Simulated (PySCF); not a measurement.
## Electronic structure of CH₆B₃ClS (SMILES BSBCBCl) in real space

```xyz
12

B     2.8497   -0.1887    0.3211
S     1.2712   -0.9246    0.6338
B     0.1474   -0.1303   -0.5215
C    -1.3907   -0.4710   -0.4572
B    -2.0444    0.5285    0.5794
Cl   -2.6519    2.0209    0.0603
H     3.7433   -0.5391    0.9829
H     2.9734    0.6127   -0.5178
H     0.5673    0.6566   -1.2777
H    -1.8399   -0.3552   -1.4434
H    -1.5373   -1.4937   -0.1119
H    -2.0870    0.2833    1.7259
```

Geometry: GFN2-xTB.

All numbers below come from PBE0/pcSseg-1, SCF density, gas phase, non-relativistic (PySCF).

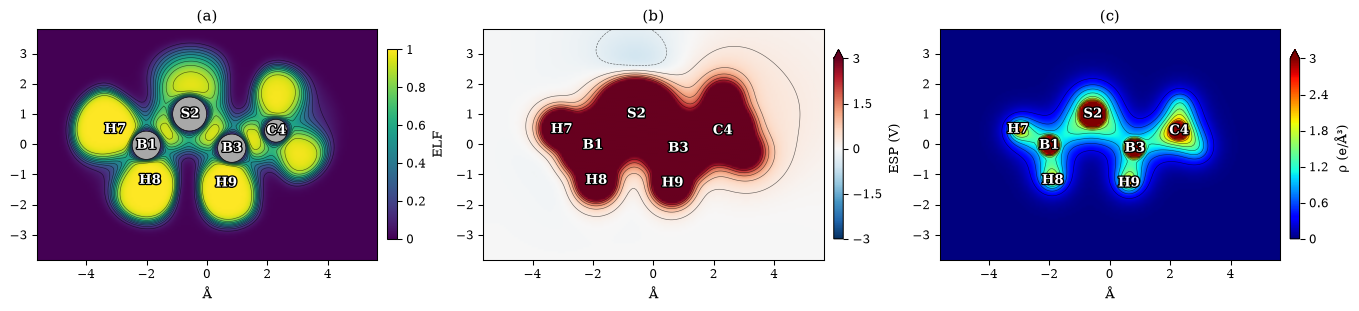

Figure 1. (a) electron localisation function; (b) electrostatic potential; (c) total electron density on the plane of atoms B1, S2 and B3. Grey discs cover the atomic cores in the ELF map.

Question: What does the map show?

Answer: Atoms in the plane: B, S, C and H. C–B (1.58 Å): ρ at the midpoint is about 1.3 e/Å³; the ELF peaks at about 0.95 between the atoms, as expected for a covalent bond. B–S (1.77 Å): ρ at the midpoint is about 1.3 e/Å³; the ELF peaks at about 0.95 between the atoms: a covalent bond. B–H (1.17 Å): ρ at the midpoint is about 1.3 e/Å³; the ELF climbs to about 1 towards the hydrogen, as it does in any bond to H (an ordinary covalent bond to hydrogen). The ELF also peaks beside S2, away from the bonds: lone-pair regions. In this plane, outside the dense part of the molecule, the potential is most negative (−0.6 V) near S2.

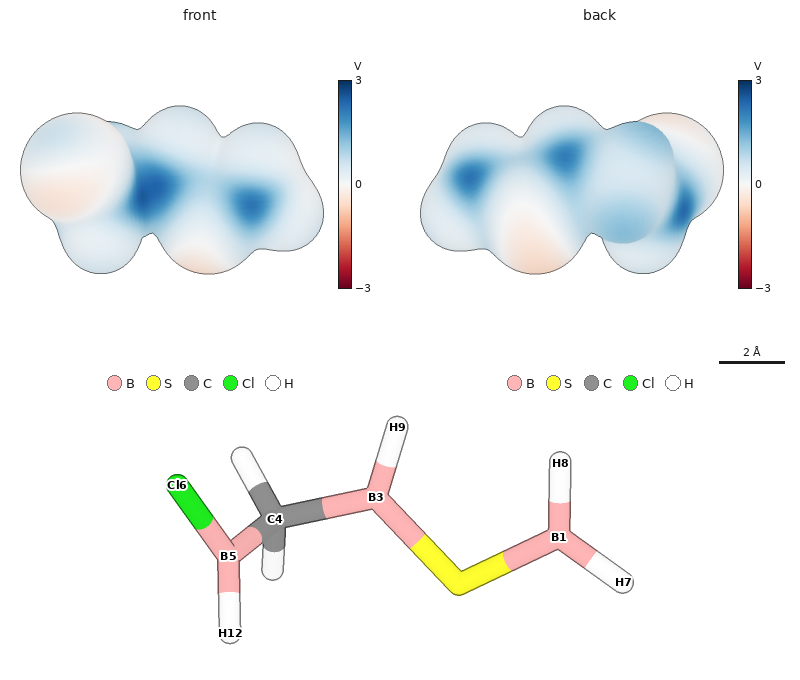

Figure 2. The electrostatic potential painted on the density surface at 0.004 e/bohr³, seen from the front and from behind; the colour scale runs from red (negative) to blue (positive). The bare structure is drawn below in the same view.

Question: Describe the electrostatic potential map.

Answer: The most negative region (about −0.5 V) lies over S2, the most positive (about +2.4 V) over B3 and B5. Cl6 shows a σ-hole: about +0.6 V at the tip opposite its bond, against about −0.1 V on its flanks.

Question: What dipole moment does the calculation give?

Answer: Its dipole moment is 0.81 D.

Timing: the PBE0/pcSseg-1 NMR shielding run behind this (12 atoms in its input) needed 31 s of wall time on one thread of Arm Neoverse N1, with a peak memory of 0.7 GiB. The host was shared, so the time is rough.
